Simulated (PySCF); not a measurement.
```xyz
23
charge 1, multiplicity 1
C     2.8483    0.3189   -0.5002
N     1.5693   -0.2191   -0.0156
C     0.3886    0.6714   -0.2337
C    -0.8993   -0.0041    0.1177
C    -2.1374    0.9628   -0.1252
C    -1.0823   -1.2387   -0.7950
C    -0.8184   -0.4083    1.5986
H     3.6277   -0.1940   -0.0502
H     2.8651    0.3086   -1.6541
H     3.0311    1.3185   -0.2280
H     1.3291   -1.1657   -0.2950
H     1.6412   -0.2910    0.9450
H     0.3268    0.9530   -1.2935
H     0.5787    1.5571    0.3113
H    -2.2287    1.6272    0.7200
H    -2.1190    1.5940   -1.0286
H    -3.0557    0.4319   -0.2235
H    -2.0032   -1.7733   -0.4767
H    -1.1867   -1.0393   -1.8814
H    -0.2316   -1.9991   -0.7370
H    -1.7755   -0.9894    1.8256
H    -0.0024   -1.1339    1.7821
H    -0.8110    0.4352    2.2114
```

Geometry: a frame of a GFN2-xTB molecular-dynamics simulation, not a minimum.

Describe the molecule in this file.

The species is C₆H₁₆N⁺. Its SMILES string is `C[NH2+]CC(C)(C)C`. It has no ring. Coordination: 6 C tetrahedral; 1 N tetrahedral.

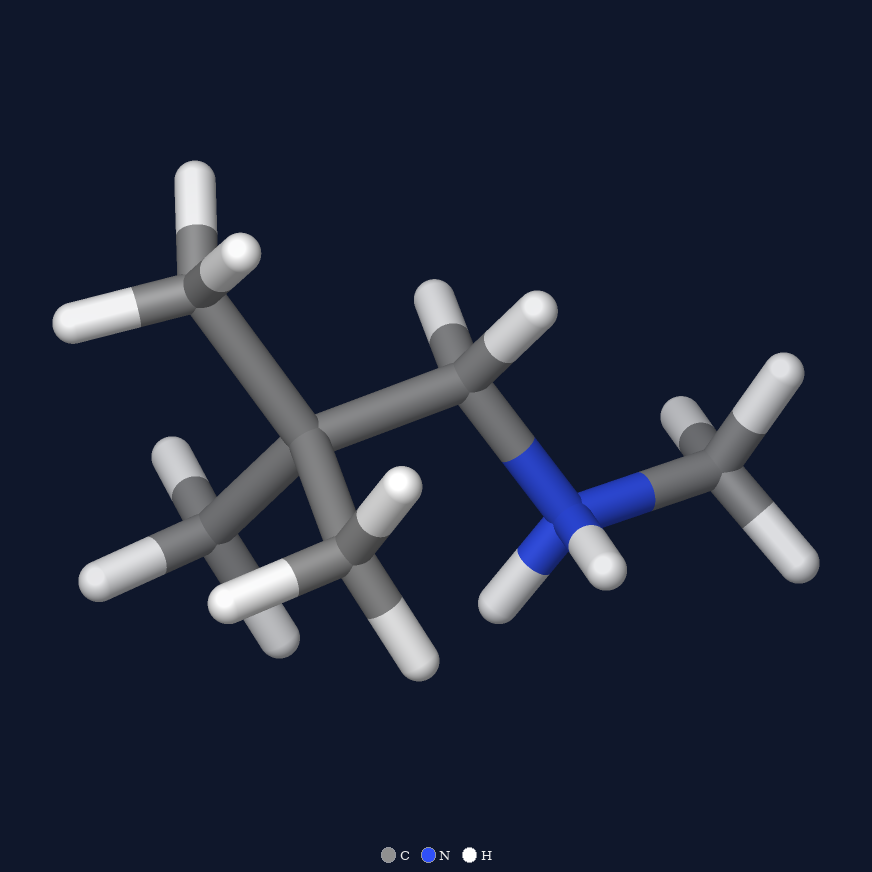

Cost: the PBE0/pcSseg-1 NMR shielding run behind this (23 atoms in its input) took 78 s of wall time on one thread (processor not recorded).
